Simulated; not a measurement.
## Molecular dynamics, with input and output: HfH2Cl2OF2 (part 1 of 4)

HfH2Cl2OF2, computed with RKS PBE0-D4/def2-SVP.

It belongs to a series of runs on one base structure; here: dynamics from the highest image of the converged band. Figures and captions count atoms from 1; the log counts them from 0 in places.

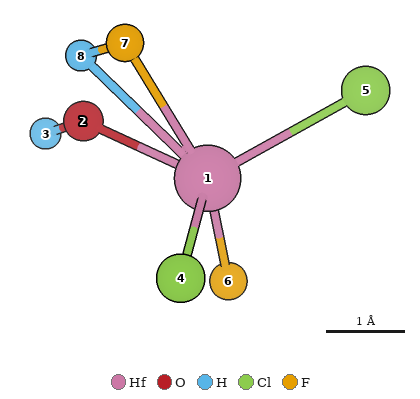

Figure 1. The structure as given in the input (ball-and-stick view, seen at a tilt; atoms are numbered from 1 in the order of the input). Sticks mark near contacts. Bond lengths as drawn: Cl–Hf 2.35 Å, F–H 1.07 Å, F–Hf 1.90 to 2.23 Å, Hf–O 2.05 Å, H–Hf 2.29 Å and H–O 0.96 Å.

**Summary**

| quantity | value |
| --- | --- |
| outcome | finished |
| mean temperature over the second half | 496 K |
| trajectory | 200 steps, 100 fs |
| ensemble | nve |
| temperature in the input | 100.0 K |
| time step | 0.5 fs |
| potential energy (last step) | −33845.1350 eV |
| mean-field energy (last step) | −33844.9720 eV |
| largest force (length of the vector) (last step) | 2.963 eV/Å |
| hardware | 4 threads of Arm Neoverse V2, 24 GiB of memory available, shared host |
| wall time | 7.7 min (CPU time 29 min) |
| peak memory | 0.31 GiB |

So short a trajectory is not equilibrated.

**Input**
```yaml
crystal:
  periodic: [false, false, false]
  atoms:
    - { symbol: Hf, position_ang: [0.110504, 0.248123, -0.011584] }
    - { symbol: O, position_ang: [-0.077787, 0.127902, 2.027885] }
    - { symbol: H, position_ang: [-0.488599, -0.426455, 2.695776] }
    - { symbol: Cl, position_ang: [2.13637, -0.356991, -1.029541] }
    - { symbol: Cl, position_ang: [-1.158084, 1.813044, -1.215288] }
    - { symbol: F, position_ang: [-0.920105, -1.329813, -0.230665] }
    - { symbol: F, position_ang: [1.075991, 1.828926, 1.225499] }
    - { symbol: H, position_ang: [0.638511, 1.224563, 1.987718] }
basis:
  gaussian: { orbitals: def2-SVP }
hamiltonian:
  xc: pbe0
  dispersion: d4
md:
  timestep: 0.5
  n_steps: 200
  ensemble: nve
  temperature: 100.0
  initial_velocities: maxwell_boltzmann
  seed: 6714
```

Launched with:
```bash
dft run input.yaml --threads 4 --pin off --max-ram 5120MiB --backend cpu --events-out ev --progress --plain --runs-dir out
```

**What the program printed**
```
Engine: dft, aarch64-unknown-linux-gnu
Functional definition: PBE0
  parameter a = 0.25
  parameter kappa = 0.804
  parameter beta = 0.06672455060314922
  exchange = (1 - a)*pbe_x(kappa = kappa, mu = beta*pi^2/3) + a*exact_x
  correlation = pbe_c(beta = beta)
1210 factors; integrals over basis functions are off by at most 3.7e-4 eV
mean field evaluation 1: about -33838.3870 eV, gradient 6.1e1 eV
mean field evaluation 2: about -33816.9951 eV, gradient 1.3e2 eV
mean field evaluation 4: about -33844.7806 eV, gradient 6.5e0 eV
mean field evaluation 8: about -33844.8942 eV, gradient 4.8e-1 eV
mean field evaluation 16: about -33844.8946 eV, gradient 1.5e-5 eV
mean field -33844.89461673 eV, -1243.7769362713 hartree, gradient 1.5e-5 eV, S^2 0.000000; 0 other end points of the search recorded, 0 dependent functions left out
the calculation of the forces begins
reference -33844.89467606 eV, -1243.7769384518 hartree; 37, 37 occupied and 83, 83 virtual orbitals, 1210 factors
md step     0: t =     0.00 fs  T =   100.0 K  F+E_penalty+E_count = -33845.06372988 eV  E_kin = 0.077556 eV  conserved = -33844.98617388 eV  (29 SCF iters)
these checks for a lower state are left out or cut short: starts, cluster_reference, orbital_swaps, neighbouring_geometries, increment
1210 factors; integrals over basis functions are off by at most 3.7e-4 eV
mean field -33844.89447426 eV, -1243.7769310357 hartree, gradient 2.1e-5 eV, S^2 0.000000; 0 other end points of the search recorded, 0 dependent functions left out
the calculation of the forces begins
reference -33844.89453360 eV, -1243.7769332164 hartree; 37, 37 occupied and 83, 83 virtual orbitals, 1210 factors
md step     1: t =     0.50 fs  T =    99.6 K  F+E_penalty+E_count = -33845.06339913 eV  E_kin = 0.077227 eV  conserved = -33844.98617248 eV  (32 SCF iters)
[... from here on the SCF iterations and repeated set-up lines of each step are left out, up to the last step ...]
md step     2: t =     1.00 fs  T =    98.3 K  F+E_penalty+E_count = -33845.06239985 eV  E_kin = 0.076234 eV  conserved = -33844.98616613 eV  (32 SCF iters)
md step     3: t =     1.50 fs  T =    96.3 K  F+E_penalty+E_count = -33845.06083715 eV  E_kin = 0.074680 eV  conserved = -33844.98615671 eV  (33 SCF iters)
md step     4: t =     2.00 fs  T =    93.8 K  F+E_penalty+E_count = -33845.05886450 eV  E_kin = 0.072718 eV  conserved = -33844.98614645 eV  (33 SCF iters)
md step     5: t =     2.50 fs  T =    90.9 K  F+E_penalty+E_count = -33845.05664820 eV  E_kin = 0.070512 eV  conserved = -33844.98613662 eV  (33 SCF iters)
md step     6: t =     3.00 fs  T =    88.0 K  F+E_penalty+E_count = -33845.05434258 eV  E_kin = 0.068214 eV  conserved = -33844.98612854 eV  (33 SCF iters)
md step     7: t =     3.50 fs  T =    85.0 K  F+E_penalty+E_count = -33845.05207849 eV  E_kin = 0.065957 eV  conserved = -33844.98612136 eV  (32 SCF iters)
md step     8: t =     4.00 fs  T =    82.3 K  F+E_penalty+E_count = -33845.04997162 eV  E_kin = 0.063857 eV  conserved = -33844.98611417 eV  (33 SCF iters)
md step     9: t =     4.50 fs  T =    80.0 K  F+E_penalty+E_count = -33845.04813609 eV  E_kin = 0.062030 eV  conserved = -33844.98610644 eV  (33 SCF iters)
md step    10: t =     5.00 fs  T =    78.1 K  F+E_penalty+E_count = -33845.04669223 eV  E_kin = 0.060594 eV  conserved = -33844.98609861 eV  (33 SCF iters)
md step    11: t =     5.50 fs  T =    76.9 K  F+E_penalty+E_count = -33845.04575886 eV  E_kin = 0.059667 eV  conserved = -33844.98609234 eV  (33 SCF iters)
md step    12: t =     6.00 fs  T =    76.5 K  F+E_penalty+E_count = -33845.04542959 eV  E_kin = 0.059340 eV  conserved = -33844.98608947 eV  (33 SCF iters)
md step    13: t =     6.50 fs  T =    76.9 K  F+E_penalty+E_count = -33845.04574440 eV  E_kin = 0.059654 eV  conserved = -33844.98609085 eV  (33 SCF iters)
md step    14: t =     7.00 fs  T =    78.1 K  F+E_penalty+E_count = -33845.04667388 eV  E_kin = 0.060578 eV  conserved = -33844.98609635 eV  (33 SCF iters)
md step    15: t =     7.50 fs  T =    80.0 K  F+E_penalty+E_count = -33845.04812579 eV  E_kin = 0.062022 eV  conserved = -33844.98610370 eV  (33 SCF iters)
md step    16: t =     8.00 fs  T =    82.4 K  F+E_penalty+E_count = -33845.04997785 eV  E_kin = 0.063868 eV  conserved = -33844.98611033 eV  (33 SCF iters)
md step    17: t =     8.50 fs  T =    85.1 K  F+E_penalty+E_count = -33845.05212064 eV  E_kin = 0.066007 eV  conserved = -33844.98611375 eV  (28 SCF iters)
md step    18: t =     9.00 fs  T =    88.2 K  F+E_penalty+E_count = -33845.05449513 eV  E_kin = 0.068382 eV  conserved = -33844.98611354 eV  (33 SCF iters)
md step    19: t =     9.50 fs  T =    91.5 K  F+E_penalty+E_count = -33845.05710599 eV  E_kin = 0.070997 eV  conserved = -33844.98610926 eV  (33 SCF iters)
md step    20: t =    10.00 fs  T =    95.3 K  F+E_penalty+E_count = -33845.06001539 eV  E_kin = 0.073912 eV  conserved = -33844.98610313 eV  (33 SCF iters)
md step    21: t =    10.50 fs  T =    99.6 K  F+E_penalty+E_count = -33845.06331484 eV  E_kin = 0.077218 eV  conserved = -33844.98609699 eV  (33 SCF iters)
md step    22: t =    11.00 fs  T =   104.4 K  F+E_penalty+E_count = -33845.06709702 eV  E_kin = 0.081005 eV  conserved = -33844.98609208 eV  (32 SCF iters)
md step    23: t =    11.50 fs  T =   110.0 K  F+E_penalty+E_count = -33845.07143665 eV  E_kin = 0.085348 eV  conserved = -33844.98608866 eV  (32 SCF iters)
md step    24: t =    12.00 fs  T =   116.4 K  F+E_penalty+E_count = -33845.07638628 eV  E_kin = 0.090300 eV  conserved = -33844.98608628 eV  (33 SCF iters)
md step    25: t =    12.50 fs  T =   123.7 K  F+E_penalty+E_count = -33845.08198349 eV  E_kin = 0.095899 eV  conserved = -33844.98608470 eV  (33 SCF iters)
md step    26: t =    13.00 fs  T =   131.7 K  F+E_penalty+E_count = -33845.08825708 eV  E_kin = 0.102173 eV  conserved = -33844.98608437 eV  (32 SCF iters)
md step    27: t =    13.50 fs  T =   140.7 K  F+E_penalty+E_count = -33845.09522116 eV  E_kin = 0.109134 eV  conserved = -33844.98608712 eV  (32 SCF iters)
md step    28: t =    14.00 fs  T =   150.5 K  F+E_penalty+E_count = -33845.10284913 eV  E_kin = 0.116753 eV  conserved = -33844.98609585 eV  (32 SCF iters)
md step    29: t =    14.50 fs  T =   161.1 K  F+E_penalty+E_count = -33845.11103287 eV  E_kin = 0.124920 eV  conserved = -33844.98611332 eV  (33 SCF iters)
md step    30: t =    15.00 fs  T =   172.0 K  F+E_penalty+E_count = -33845.11954507 eV  E_kin = 0.133405 eV  conserved = -33844.98614050 eV  (33 SCF iters)
md step    31: t =    15.50 fs  T =   182.9 K  F+E_penalty+E_count = -33845.12802963 eV  E_kin = 0.141855 eV  conserved = -33844.98617511 eV  (32 SCF iters)
md step    32: t =    16.00 fs  T =   193.2 K  F+E_penalty+E_count = -33845.13604253 eV  E_kin = 0.149832 eV  conserved = -33844.98621069 eV  (33 SCF iters)
md step    33: t =    16.50 fs  T =   202.3 K  F+E_penalty+E_count = -33845.14315369 eV  E_kin = 0.156916 eV  conserved = -33844.98623727 eV  (33 SCF iters)
md step    34: t =    17.00 fs  T =   210.0 K  F+E_penalty+E_count = -33845.14909834 eV  E_kin = 0.162855 eV  conserved = -33844.98624341 eV  (32 SCF iters)
md step    35: t =    17.50 fs  T =   216.3 K  F+E_penalty+E_count = -33845.15394108 eV  E_kin = 0.167720 eV  conserved = -33844.98622088 eV  (29 SCF iters)
md step    36: t =    18.00 fs  T =   221.8 K  F+E_penalty+E_count = -33845.15818480 eV  E_kin = 0.172015 eV  conserved = -33844.98616994 eV  (32 SCF iters)
md step    37: t =    18.50 fs  T =   227.8 K  F+E_penalty+E_count = -33845.16274176 eV  E_kin = 0.176637 eV  conserved = -33844.98610427 eV  (31 SCF iters)
md step    38: t =    19.00 fs  T =   235.5 K  F+E_penalty+E_count = -33845.16870574 eV  E_kin = 0.182656 eV  conserved = -33844.98604957 eV  (32 SCF iters)
md step    39: t =    19.50 fs  T =   246.2 K  F+E_penalty+E_count = -33845.17695430 eV  E_kin = 0.190921 eV  conserved = -33844.98603373 eV  (32 SCF iters)
md step    40: t =    20.00 fs  T =   260.0 K  F+E_penalty+E_count = -33845.18773573 eV  E_kin = 0.201665 eV  conserved = -33844.98607070 eV  (31 SCF iters)
md step    41: t =    20.50 fs  T =   276.3 K  F+E_penalty+E_count = -33845.20047124 eV  E_kin = 0.214321 eV  conserved = -33844.98615058 eV  (32 SCF iters)
md step    42: t =    21.00 fs  T =   293.6 K  F+E_penalty+E_count = -33845.21392235 eV  E_kin = 0.227681 eV  conserved = -33844.98624156 eV  (33 SCF iters, 3 dispersion substeps)
md step    43: t =    21.50 fs  T =   309.9 K  F+E_penalty+E_count = -33845.22667852 eV  E_kin = 0.240372 eV  conserved = -33844.98630682 eV  (32 SCF iters, 3 dispersion substeps)
md step    44: t =    22.00 fs  T =   324.2 K  F+E_penalty+E_count = -33845.23772156 eV  E_kin = 0.251399 eV  conserved = -33844.98632231 eV  (33 SCF iters, 3 dispersion substeps)
md step    45: t =    22.50 fs  T =   335.9 K  F+E_penalty+E_count = -33845.24680448 eV  E_kin = 0.260520 eV  conserved = -33844.98628447 eV  (33 SCF iters, 3 dispersion substeps)
md step    46: t =    23.00 fs  T =   345.9 K  F+E_penalty+E_count = -33845.25450963 eV  E_kin = 0.268301 eV  conserved = -33844.98620900 eV  (33 SCF iters, 3 dispersion substeps)
md step    47: t =    23.50 fs  T =   355.7 K  F+E_penalty+E_count = -33845.26201385 eV  E_kin = 0.275893 eV  conserved = -33844.98612105 eV  (31 SCF iters, 3 dispersion substeps)
md step    48: t =    24.00 fs  T =   367.0 K  F+E_penalty+E_count = -33845.27069559 eV  E_kin = 0.284649 eV  conserved = -33844.98604696 eV  (31 SCF iters, 3 dispersion substeps)
md step    49: t =    24.50 fs  T =   381.3 K  F+E_penalty+E_count = -33845.28171923 eV  E_kin = 0.295711 eV  conserved = -33844.98600820 eV  (31 SCF iters, 3 dispersion substeps)
md step    50: t =    25.00 fs  T =   399.3 K  F+E_penalty+E_count = -33845.29569363 eV  E_kin = 0.309675 eV  conserved = -33844.98601851 eV  (33 SCF iters, 3 dispersion substeps)
md step    51: t =    25.50 fs  T =   420.8 K  F+E_penalty+E_count = -33845.31246059 eV  E_kin = 0.326380 eV  conserved = -33844.98608043 eV  (32 SCF iters, 3 dispersion substeps)
md step    52: t =    26.00 fs  T =   444.7 K  F+E_penalty+E_count = -33845.33106138 eV  E_kin = 0.344878 eV  conserved = -33844.98618333 eV  (33 SCF iters, 3 dispersion substeps)
md step    53: t =    26.50 fs  T =   468.9 K  F+E_penalty+E_count = -33845.34992556 eV  E_kin = 0.363626 eV  conserved = -33844.98629999 eV  (33 SCF iters, 3 dispersion substeps)
md step    54: t =    27.00 fs  T =   491.2 K  F+E_penalty+E_count = -33845.36731359 eV  E_kin = 0.380925 eV  conserved = -33844.98638908 eV  (29 SCF iters, 3 dispersion substeps)
md step    55: t =    27.50 fs  T =   510.0 K  F+E_penalty+E_count = -33845.38195892 eV  E_kin = 0.395551 eV  conserved = -33844.98640830 eV  (33 SCF iters, 3 dispersion substeps)
md step    56: t =    28.00 fs  T =   525.2 K  F+E_penalty+E_count = -33845.39369842 eV  E_kin = 0.407361 eV  conserved = -33844.98633784 eV  (33 SCF iters, 3 dispersion substeps)
md step    57: t =    28.50 fs  T =   538.4 K  F+E_penalty+E_count = -33845.40373080 eV  E_kin = 0.417527 eV  conserved = -33844.98620429 eV  (32 SCF iters, 3 dispersion substeps)
md step    58: t =    29.00 fs  T =   552.0 K  F+E_penalty+E_count = -33845.41417120 eV  E_kin = 0.428092 eV  conserved = -33844.98607967 eV  (33 SCF iters, 3 dispersion substeps)
md step    59: t =    29.50 fs  T =   568.5 K  F+E_penalty+E_count = -33845.42694343 eV  E_kin = 0.440900 eV  conserved = -33844.98604312 eV  (32 SCF iters, 3 dispersion substeps)
md step    60: t =    30.00 fs  T =   588.6 K  F+E_penalty+E_count = -33845.44259759 eV  E_kin = 0.456472 eV  conserved = -33844.98612531 eV  (33 SCF iters, 3 dispersion substeps)
md step    61: t =    30.50 fs  T =   610.6 K  F+E_penalty+E_count = -33845.45986288 eV  E_kin = 0.473579 eV  conserved = -33844.98628408 eV  (32 SCF iters, 3 dispersion substeps)
md step    62: t =    31.00 fs  T =   631.6 K  F+E_penalty+E_count = -33845.47628187 eV  E_kin = 0.489846 eV  conserved = -33844.98643548 eV  (33 SCF iters, 3 dispersion substeps)
md step    63: t =    31.50 fs  T =   648.5 K  F+E_penalty+E_count = -33845.48948059 eV  E_kin = 0.502971 eV  conserved = -33844.98650959 eV  (32 SCF iters, 3 dispersion substeps)
md step    64: t =    32.00 fs  T =   659.9 K  F+E_penalty+E_count = -33845.49825362 eV  E_kin = 0.511769 eV  conserved = -33844.98648452 eV  (32 SCF iters, 3 dispersion substeps)
md step    65: t =    32.50 fs  T =   666.0 K  F+E_penalty+E_count = -33845.50293503 eV  E_kin = 0.516551 eV  conserved = -33844.98638379 eV  (32 SCF iters, 3 dispersion substeps)
md step    66: t =    33.00 fs  T =   669.0 K  F+E_penalty+E_count = -33845.50506496 eV  E_kin = 0.518812 eV  conserved = -33844.98625336 eV  (32 SCF iters, 3 dispersion substeps)
md step    67: t =    33.50 fs  T =   671.2 K  F+E_penalty+E_count = -33845.50668084 eV  E_kin = 0.520541 eV  conserved = -33844.98614019 eV  (32 SCF iters, 3 dispersion substeps)
md step    68: t =    34.00 fs  T =   675.0 K  F+E_penalty+E_count = -33845.50956830 eV  E_kin = 0.523488 eV  conserved = -33844.98608032 eV  (32 SCF iters, 3 dispersion substeps)
md step    69: t =    34.50 fs  T =   681.6 K  F+E_penalty+E_count = -33845.51467731 eV  E_kin = 0.528584 eV  conserved = -33844.98609354 eV  (32 SCF iters, 3 dispersion substeps)
md step    70: t =    35.00 fs  T =   690.6 K  F+E_penalty+E_count = -33845.52180669 eV  E_kin = 0.535627 eV  conserved = -33844.98617921 eV  (33 SCF iters, 3 dispersion substeps)
md step    71: t =    35.50 fs  T =   700.5 K  F+E_penalty+E_count = -33845.52962806 eV  E_kin = 0.543316 eV  conserved = -33844.98631199 eV  (33 SCF iters, 3 dispersion substeps)
md step    72: t =    36.00 fs  T =   708.7 K  F+E_penalty+E_count = -33845.53610667 eV  E_kin = 0.549665 eV  conserved = -33844.98644120 eV  (28 SCF iters, 3 dispersion substeps)
md step    73: t =    36.50 fs  T =   712.8 K  F+E_penalty+E_count = -33845.53930527 eV  E_kin = 0.552802 eV  conserved = -33844.98650309 eV  (33 SCF iters, 3 dispersion substeps)
md step    74: t =    37.00 fs  T =   711.6 K  F+E_penalty+E_count = -33845.53836136 eV  E_kin = 0.551910 eV  conserved = -33844.98645096 eV  (32 SCF iters, 3 dispersion substeps)
md step    75: t =    37.50 fs  T =   706.4 K  F+E_penalty+E_count = -33845.53416303 eV  E_kin = 0.547869 eV  conserved = -33844.98629443 eV  (32 SCF iters, 3 dispersion substeps)
md step    76: t =    38.00 fs  T =   700.2 K  F+E_penalty+E_count = -33845.52914735 eV  E_kin = 0.543031 eV  conserved = -33844.98611624 eV  (32 SCF iters, 3 dispersion substeps)
md step    77: t =    38.50 fs  T =   696.3 K  F+E_penalty+E_count = -33845.52602607 eV  E_kin = 0.539995 eV  conserved = -33844.98603091 eV  (32 SCF iters, 3 dispersion substeps)
md step    78: t =    39.00 fs  T =   696.2 K  F+E_penalty+E_count = -33845.52608380 eV  E_kin = 0.539982 eV  conserved = -33844.98610156 eV  (32 SCF iters, 3 dispersion substeps)
md step    79: t =    39.50 fs  T =   698.8 K  F+E_penalty+E_count = -33845.52826159 eV  E_kin = 0.541974 eV  conserved = -33844.98628745 eV  (32 SCF iters, 3 dispersion substeps)
md step    80: t =    40.00 fs  T =   700.5 K  F+E_penalty+E_count = -33845.52976699 eV  E_kin = 0.543289 eV  conserved = -33844.98647767 eV  (31 SCF iters, 3 dispersion substeps)
md step    81: t =    40.50 fs  T =   697.8 K  F+E_penalty+E_count = -33845.52773542 eV  E_kin = 0.541163 eV  conserved = -33844.98657239 eV  (32 SCF iters, 3 dispersion substeps)
md step    82: t =    41.00 fs  T =   688.8 K  F+E_penalty+E_count = -33845.52075041 eV  E_kin = 0.534212 eV  conserved = -33844.98653850 eV  (32 SCF iters, 3 dispersion substeps)
md step    83: t =    41.50 fs  T =   674.3 K  F+E_penalty+E_count = -33845.50937995 eV  E_kin = 0.522972 eV  conserved = -33844.98640797 eV  (31 SCF iters, 3 dispersion substeps)
md step    84: t =    42.00 fs  T =   656.9 K  F+E_penalty+E_count = -33845.49571256 eV  E_kin = 0.509468 eV  conserved = -33844.98624412 eV  (31 SCF iters, 3 dispersion substeps)
md step    85: t =    42.50 fs  T =   639.9 K  F+E_penalty+E_count = -33845.48237443 eV  E_kin = 0.496264 eV  conserved = -33844.98611006 eV  (31 SCF iters, 3 dispersion substeps)
md step    86: t =    43.00 fs  T =   626.0 K  F+E_penalty+E_count = -33845.47151971 eV  E_kin = 0.485469 eV  conserved = -33844.98605101 eV  (31 SCF iters, 3 dispersion substeps)
md step    87: t =    43.50 fs  T =   616.3 K  F+E_penalty+E_count = -33845.46409734 eV  E_kin = 0.478011 eV  conserved = -33844.98608590 eV  (31 SCF iters, 3 dispersion substeps)
md step    88: t =    44.00 fs  T =   610.3 K  F+E_penalty+E_count = -33845.45954908 eV  E_kin = 0.473347 eV  conserved = -33844.98620193 eV  (32 SCF iters, 3 dispersion substeps)
md step    89: t =    44.50 fs  T =   605.6 K  F+E_penalty+E_count = -33845.45602730 eV  E_kin = 0.469675 eV  conserved = -33844.98635252 eV  (32 SCF iters, 3 dispersion substeps)
md step    90: t =    45.00 fs  T =   599.2 K  F+E_penalty+E_count = -33845.45115129 eV  E_kin = 0.464686 eV  conserved = -33844.98646509 eV  (28 SCF iters, 3 dispersion substeps)
md step    91: t =    45.50 fs  T =   588.8 K  F+E_penalty+E_count = -33845.44315371 eV  E_kin = 0.456686 eV  conserved = -33844.98646741 eV  (31 SCF iters, 3 dispersion substeps)
md step    92: t =    46.00 fs  T =   574.6 K  F+E_penalty+E_count = -33845.43198191 eV  E_kin = 0.445650 eV  conserved = -33844.98633238 eV  (31 SCF iters, 3 dispersion substeps)
md step    93: t =    46.50 fs  T =   559.0 K  F+E_penalty+E_count = -33845.41967725 eV  E_kin = 0.433563 eV  conserved = -33844.98611379 eV  (32 SCF iters, 3 dispersion substeps)
md step    94: t =    47.00 fs  T =   546.2 K  F+E_penalty+E_count = -33845.40952474 eV  E_kin = 0.423592 eV  conserved = -33844.98593253 eV  (32 SCF iters, 3 dispersion substeps)
md step    95: t =    47.50 fs  T =   539.4 K  F+E_penalty+E_count = -33845.40423323 eV  E_kin = 0.418335 eV  conserved = -33844.98589823 eV  (32 SCF iters, 3 dispersion substeps)
md step    96: t =    48.00 fs  T =   539.3 K  F+E_penalty+E_count = -33845.40430954 eV  E_kin = 0.418284 eV  conserved = -33844.98602519 eV  (32 SCF iters, 3 dispersion substeps)
md step    97: t =    48.50 fs  T =   543.6 K  F+E_penalty+E_count = -33845.40783439 eV  E_kin = 0.421609 eV  conserved = -33844.98622576 eV  (31 SCF iters, 3 dispersion substeps)
md step    98: t =    49.00 fs  T =   548.5 K  F+E_penalty+E_count = -33845.41175647 eV  E_kin = 0.425374 eV  conserved = -33844.98638215 eV  (31 SCF iters, 3 dispersion substeps)
md step    99: t =    49.50 fs  T =   550.9 K  F+E_penalty+E_count = -33845.41366913 eV  E_kin = 0.427244 eV  conserved = -33844.98642467 eV  (31 SCF iters, 3 dispersion substeps)
md step   100: t =    50.00 fs  T =   550.0 K  F+E_penalty+E_count = -33845.41290715 eV  E_kin = 0.426551 eV  conserved = -33844.98635567 eV  (32 SCF iters, 3 dispersion substeps)
```
